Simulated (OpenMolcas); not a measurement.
# C2H5NS (SMILES [H]/N=C(/C)S): a chain of runs

Aim: a single-point energy (singlet C2H5NS, HF/6-31G*), then the energy (singlet C2H5NS, CASSCF(10,10)/6-31G*), then the energy (singlet C2H5NS, CASPT2(10,10)/6-31G*), then a single-point energy (triplet C2H5NS, CASPT2(10,10)/6-31G*) of C2H5NS. 

The results are computed with OpenMolcas 26.06.

### Step 1. The system as given

C2H5NS: 9 atoms, total charge 0, spin state singlet. SMILES: `[H]/N=C(/C)S`. The shape is that of a PBE0-D4/def2-TZVP optimisation. This is one conformer, not always the lowest.

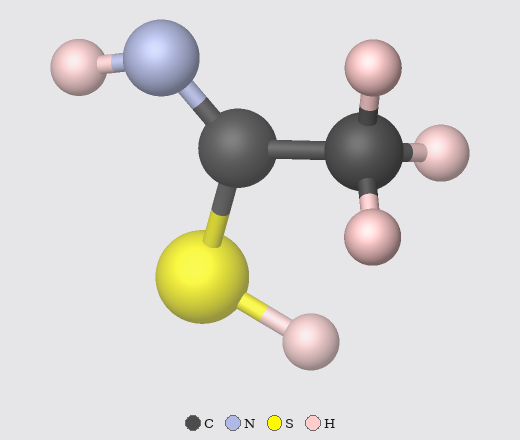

The structure, seen from a chosen angle (carbon dark grey, nitrogen light blue, sulfur yellow, hydrogen pink).

### Step 2. A single-point energy at HF/6-31G(d) (Cartesian functions) (run 1)

input.xyz reads:

```xyz
9

C      0.539700     0.823300    -0.338400
C     -0.043800    -0.522700    -0.054500
N      0.371500    -1.552400    -0.654500
S     -1.341500    -0.591100     1.162800
H      0.969200     1.255300     0.568800
H     -0.231300     1.507700    -0.700900
H      1.316700     0.718700    -1.094000
H     -0.111800    -2.401800    -0.366400
H     -1.380200     0.716700     1.459800
```

step1.input reads:

```
>>> EXPORT MOLCAS_PRINT=2

&gateway
  coord
  input.xyz
  basis
  6-31G*
  group
  NoSym

&seward

&scf
  prorbitals
  0
```

On the command line:

```sh
$ export MOLCAS_MEM=1860
$ pymolcas step1.input > step1.log
```

The program printed:

```text
--- Start Module: gateway ---
[...]
--- Stop Module: gateway /rc=_RC_ALL_IS_WELL_ ---
--- Start Module: seward ---
[...]
      Basis functions           74
--- Stop Module: seward /rc=_RC_ALL_IS_WELL_ ---
[...]
--- Start Module: scf ---
[...]
       Convergence after  12 Iterations
[...]
::    Total SCF energy                               -530.5866517124
[...]
      Total spin, S                                     0.0000000000
[...]
      Total electronic charge=   40.000000
      Total            charge=   -0.000000
[...]
      Dipole Moment (debye):
      Origin of the operator (angstrom)=   -0.4155   -0.4695    0.3088
                   X= -6.0505E-01               Y=  1.9425E+00               Z=  9.6096E-01           Total=  2.2500E+00
      Quadrupole Moment (debye*angstrom):
[...]
--- Stop Module: scf /rc=_RC_ALL_IS_WELL_ ---
[...]
```

Run time: 2.9 s. Hardware: 1 thread of Intel Xeon 6975P-C (Granite Rapids), shared host; peak memory 0.43 GiB.

### Step 3. The energy at CASSCF(10,10)/6-31G(d) (Cartesian functions) (run 2)

input.xyz is that of step 2.

step2.inp reads:

```
* C2H5NS CASSCF
>>> EXPORT MOLCAS_PRINT=2

&gateway
 coord
 input.xyz
 basis
 6-31G*
 group
 NoSym

&seward

&rasscf
 fileorb
 $CurrDir/step1.ScfOrb
 spin
 1
 nactel
 10 0 0
 inactive
 15
 ras2
 10
 orblisting
 Nothing
 orbappear
 Compact
```

On the command line:

```sh
$ export MOLCAS_MEM=1860
$ pymolcas step2.inp > step2.log
```

The program printed:

```text
--- Start Module: gateway ---
[...]
--- Stop Module: gateway /rc=_RC_ALL_IS_WELL_ ---
--- Start Module: seward ---
[...]
      Basis functions           74
--- Stop Module: seward /rc=_RC_ALL_IS_WELL_ ---
[...]
--- Start Module: rasscf ---
[...]
      Number of active orbitals                 10
[...]
      Spin quantum number                      0.0
[...]
      Active orbitals                           10
[...]
      Number of CSFs                         19404
[...]
      Number of root(s) required                 1
[...]
      Convergence after 58 iterations
[...]
      printout of CI-coefficients larger than  0.05 for root  1
      energy=    -530.689192
      conf/sym  1111111111     Coeff  Weight
             1  2222200000  -0.96044 0.92245
           102  2220220000   0.06961 0.00485
           164  2202202000   0.17917 0.03210
           251  0222200002   0.06323 0.00400
      Natural orbitals and occupation numbers for root  1
      sym 1:   1.978619   1.977021   1.926170   1.972589   1.986093   0.027000   0.076885   0.025066   0.009322   0.021236
      ************************************************************************************************************************
      *                                                    Final results                                                     *
[...]
::    RASSCF root number  1 Total energy:   -530.68919192
[...]
      Total electronic charge=   40.000000
      Total            charge=   -0.000000
[...]
      Dipole Moment (debye):
      Origin of the operator (angstrom)=   -0.4155   -0.4695    0.3088
                   X= -5.5366E-01               Y=  1.7205E+00               Z=  8.2800E-01           Total=  1.9880E+00
      Quadrupole Moment (debye*angstrom):
[...]
--- Stop Module: rasscf /rc=_RC_ALL_IS_WELL_ ---
[...]
```

Run time: 19 s. Hardware: 1 thread of Intel Xeon 6975P-C (Granite Rapids), shared host; peak memory 0.43 GiB.

### Step 4. The energy at CASPT2(10,10)/6-31G(d) (Cartesian functions, ipea shift 0.25 Eh, pt2 variant SS) (run 3)

input.xyz is that of step 3.

step3.inp reads:

```
>>> EXPORT MOLCAS_PRINT=2
&GATEWAY
Coord=input.xyz
Basis=6-31G*
Group=NoSym
&SEWARD
&RASSCF
FileOrb=$CurrDir/step2.RasOrb
Spin=1
Nactel=10 0 0
Inactive=15
Ras2=10
OrbListing=Nothing
OrbAppear=Compact
&CASPT2
Imaginary=0.2
```

On the command line:

```sh
$ export MOLCAS_MEM=1860
$ pymolcas step3.inp > step3.log
```

The program printed:

```text
--- Start Module: gateway ---
[...]
--- Stop Module: gateway /rc=_RC_ALL_IS_WELL_ ---
[...]
      Basis functions           74
[...]
--- Start Module: rasscf ---
[...]
      Number of active orbitals                 10
[...]
      Spin quantum number                      0.0
[...]
      Active orbitals                           10
[...]
      Number of CSFs                         19404
[...]
      Number of root(s) required                 1
[...]
      Convergence after  6 iterations
[...]
      printout of CI-coefficients larger than  0.05 for root  1
      energy=    -530.689192
      conf/sym  1111111111     Coeff  Weight
             1  2222200000   0.96045 0.92245
           102  2220220000  -0.06961 0.00485
           164  2202202000  -0.17917 0.03210
           251  0222200002  -0.06325 0.00400
      Natural orbitals and occupation numbers for root  1
      sym 1:   1.978619   1.977021   1.926170   1.972588   1.986094   0.027000   0.076884   0.025066   0.009322   0.021235
      ************************************************************************************************************************
      *                                                    Final results                                                     *
[...]
::    RASSCF root number  1 Total energy:   -530.68919192
[...]
      Total electronic charge=   40.000000
      Total            charge=   -0.000000
[...]
      Dipole Moment (debye):
      Origin of the operator (angstrom)=   -0.4155   -0.4695    0.3088
                   X= -5.5360E-01               Y=  1.7205E+00               Z=  8.2801E-01           Total=  1.9880E+00
      Quadrupole Moment (debye*angstrom):
[...]
      E2 (Variational):          -0.4439119645
      Total energy:            -531.1331038812
[...]
      Reference weight:           0.87113
[...]
::    CASPT2 Root  1     Total energy:   -531.13310388
[...]
```

Wall time 11 s (1 thread of Intel Xeon 6975P-C (Granite Rapids), shared host); peak memory 0.43 GiB.

### Step 5. The triplet: the energy at CASPT2(10,10)/6-31G(d) (Cartesian functions, ipea shift 0.25 Eh, pt2 variant SS) (run 4)

step4.input reads:

```
>>> EXPORT MOLCAS_PRINT=2

&GATEWAY
  COORD
  9
  angstrom
  C        0.539700       0.823300      -0.338400
  C       -0.043800      -0.522700      -0.054500
  N        0.371500      -1.552400      -0.654500
  S       -1.341500      -0.591100       1.162800
  H        0.969200       1.255300       0.568800
  H       -0.231300       1.507700      -0.700900
  H        1.316700       0.718700      -1.094000
  H       -0.111800      -2.401800      -0.366400
  H       -1.380200       0.716700       1.459800
  BASIS
  6-31G*
  GROUP
  NoSym

&SEWARD

&RASSCF
  FILEORB
  $CurrDir/step2.RasOrb
  SPIN
  3
  NACTEL
  10 0 0
  INACTIVE
  15
  RAS2
  10
  ORBLISTING
  Nothing
  ORBAPPEAR
  Compact

&CASPT2
  IMAGINARY
  0.2
```

On the command line:

```sh
$ export MOLCAS_MEM=1860
$ pymolcas step4.input > step4.log
```

The program printed:

```text
[...]
      Basis functions           74
[...]
--- Start Module: rasscf ---
[...]
      Number of active orbitals                 10
[...]
      Spin quantum number                      1.0
[...]
      Active orbitals                           10
[...]
      Number of CSFs                         29700
[...]
      Number of root(s) required                 1
[...]
      Convergence after 31 iterations
[...]
      printout of CI-coefficients larger than  0.05 for root  1
      energy=    -530.504666
      conf/sym  1111111111     Coeff  Weight
            12  22u220u000   0.97370 0.94809
            36  222uduu000   0.05133 0.00263
           177  222uudu000  -0.06338 0.00402
          1426  22u022u000  -0.08667 0.00751
          2134  20u220u200  -0.05741 0.00330
          2273  02u220u002  -0.05805 0.00337
      Natural orbitals and occupation numbers for root  1
      sym 1:   1.978741   1.978084   1.008311   1.965231   1.983703   0.034184   0.997924   0.023360   0.009142   0.021320
      ************************************************************************************************************************
      *                                                    Final results                                                     *
[...]
::    RASSCF root number  1 Total energy:   -530.50466585
[...]
      Total electronic charge=   40.000000
      Total            charge=   -0.000000
[...]
      Dipole Moment (debye):
      Origin of the operator (angstrom)=   -0.4155   -0.4695    0.3088
                   X= -7.4526E-01               Y=  9.1407E-01               Z=  8.8943E-01           Total=  1.4772E+00
      Quadrupole Moment (debye*angstrom):
[...]
      E2 (Variational):          -0.4400258870
      Total energy:            -530.9446917379
[...]
      Reference weight:           0.87150
[...]
::    CASPT2 Root  1     Total energy:   -530.94469174
[...]
```

Wall time 20 s (1 thread of Intel Xeon 6975P-C (Granite Rapids), shared host); peak memory 0.43 GiB.

### Step 6. All runs side by side

```csv
run,level,active rule,inactive,partner,energy (Eh),dipole moment (D) of the reference,wall time
1,HF/6-31G* (Cartesian functions),–,–,base,-530.586652,2.25,2.9 s
2,"CASSCF(10,10)/6-31G* (Cartesian functions)",frontier window,15,base,-530.689192,1.99,19 s
3,"CASPT2(10,10)/6-31G* (Cartesian functions, ipea shift 0.25 Eh, pt2 variant SS)",frontier window,15,base,-531.133104,1.99,11 s
4,"CASPT2(10,10)/6-31G* (Cartesian functions, ipea shift 0.25 Eh, pt2 variant SS)",frontier window,15,triplet,-530.944692,1.48,20 s
```

### Step 7. Results

| quantity | value |
| --- | --- |
| triplet: total energy | -530.94469 Eh |
| triplet: dipole moment (CASSCF density) | 1.48 D |
| vertical energy of the triplet above the singlet | 5.127 eV |

At this shape the triplet lies 5.13 eV (495 kJ/mol) above the singlet. Below the HF energy at the same shape and in the same basis (6-31G*): CASSCF(10,10) -102.5 mEh; CASPT2(10,10) -546.5 mEh. Active-space methods hold only the correlation inside their space unless a perturbation or CI step follows. All runs together took 53 s, the longest 20 s.
